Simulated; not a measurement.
# C3H8FN: molecular dynamics

C3H8FN, SMILES CN(C)CF, set up with RKS PBE, rpa/6-31G*.

The geometry comes from this level: PBE0-D4/def2-TZVP.

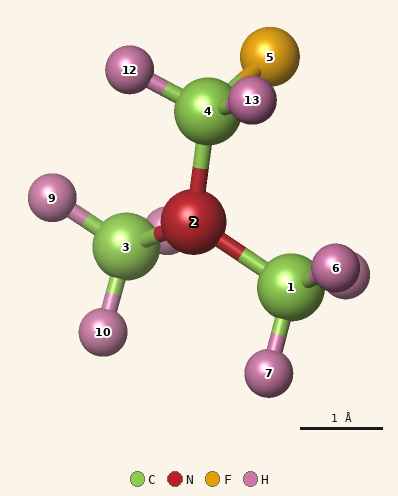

Figure 1. The structure as given in the input (ball-and-stick view, seen at a tilt; atoms are numbered from 1 in the order of the input).

Input
```yaml
crystal:
  periodic: [false, false, false]
  atoms:
    - {symbol: C, position_ang: [-1.275823, 0.361878, 0.430595]}
    - {symbol: N, position_ang: [-0.162602, -0.219742, -0.286162]}
    - {symbol: C, position_ang: [0.601300, -1.157881, 0.506067]}
    - {symbol: C, position_ang: [0.594651, 0.678161, -1.039833]}
    - {symbol: F, position_ang: [1.316295, 1.608396, -0.255976]}
    - {symbol: H, position_ang: [-1.840733, 1.015630, -0.236942]}
    - {symbol: H, position_ang: [-1.942823, -0.432478, 0.773553]}
    - {symbol: H, position_ang: [-0.963191, 0.949490, 1.305416]}
    - {symbol: H, position_ang: [1.389455, -1.599496, -0.107047]}
    - {symbol: H, position_ang: [-0.053513, -1.962134, 0.849445]}
    - {symbol: H, position_ang: [1.068278, -0.695303, 1.387141]}
    - {symbol: H, position_ang: [1.343912, 0.143113, -1.627627]}
    - {symbol: H, position_ang: [-0.054706, 1.275467, -1.683828]}
basis:
  gaussian: {orbitals: "6-31G*"}
hamiltonian: {xc: {name: PBE}}
correlation: {method: rpa}
md: {timestep: 0.5 fs, n_steps: 50, ensemble: nve, temperature: 1000, initial_velocities: maxwell_boltzmann, seed: 139}
```

Machine: 4 threads of Arm Neoverse V2, 23 GiB of memory available, shared host.

Command:
```bash
dft run in.yaml --threads 4 --pin off --events-out ev --progress --plain --max-ram 10444MiB
```

The program's output
```
Error: forces are implemented only for Hartree–Fock and Kohn–Sham states of molecules, for MP2, coupled cluster and FCI on these and for active spaces without a correction or with SC-NEVPT2: ask for no forces
```

Outcome

```csv
quantity,value
outcome,refused by the program
```

Diagnosis

The program refused the input: “forces are implemented only for Hartree–Fock and Kohn–Sham states of molecules, for MP2, coupled cluster and FCI on these and for active spaces without a correction or with SC-NEVPT2: ask for no forces”

Run time: the run behind this (13 atoms in its input) lasted 0.05 s of wall time on 4 threads of Arm Neoverse V2. The machine was shared, and the program was a development build.
